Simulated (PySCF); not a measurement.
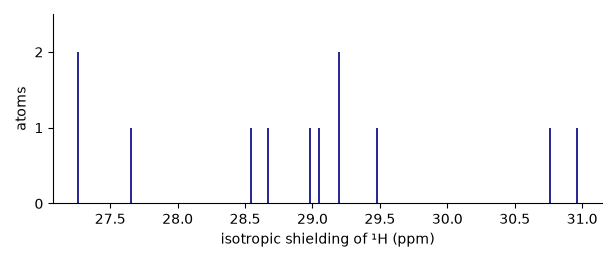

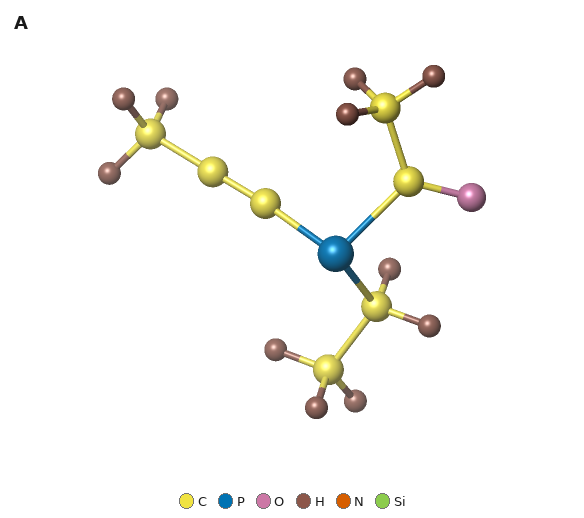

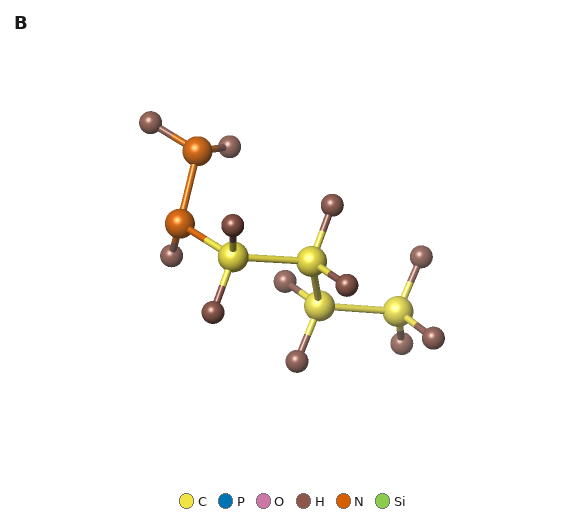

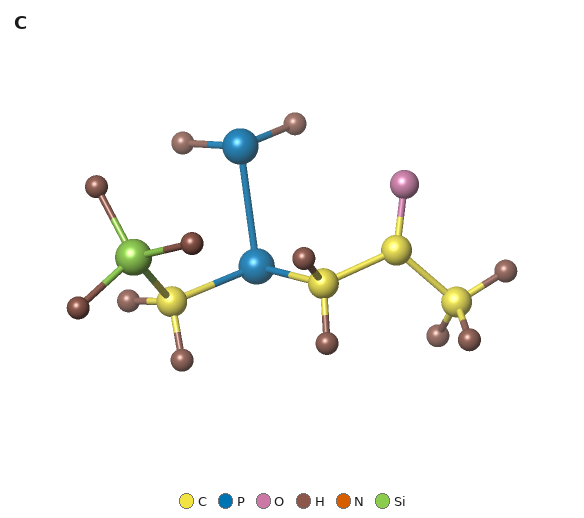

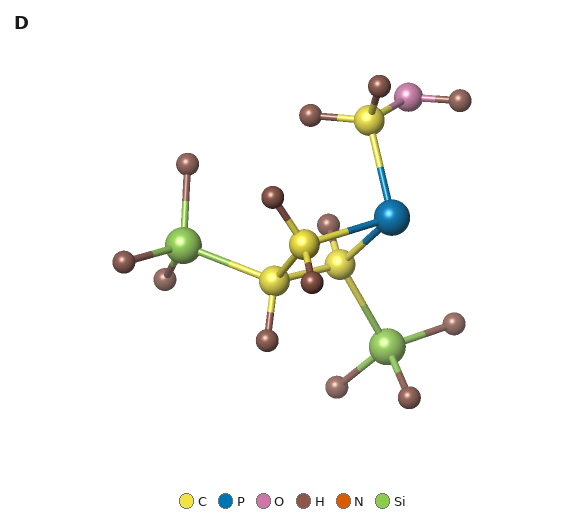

The sticks are computed shieldings of one of the molecules, for one fixed geometry (PBE0-D3(BJ)/def2-SVP) with near-equal lines merged to their mean. Low shielding means a high chemical shift. Method: GIAO ωB97X-D/pcSseg-1 NMR shielding, non-relativistic, gas phase (PySCF 2.14.0).

**Which molecule gives this pattern?**

C, `CC(=O)CP(P)C[SiH3]`. Its 12 H atoms give lines at 27.26 (2 atoms), 27.66, 28.54, 28.67, 28.98, 29.05, 29.20 (2 atoms), 29.48, 30.77, 30.96 ppm.

Cost: 4 timed runs behind this (wB97X-D/pcSseg-1 NMR shielding; inputs of 18 to 21 atoms) needed 34 to 51 s of wall time each, on one thread of AMD EPYC 9R14 or Intel Xeon Platinum 8488C. The hosts were shared, so the times are rough.
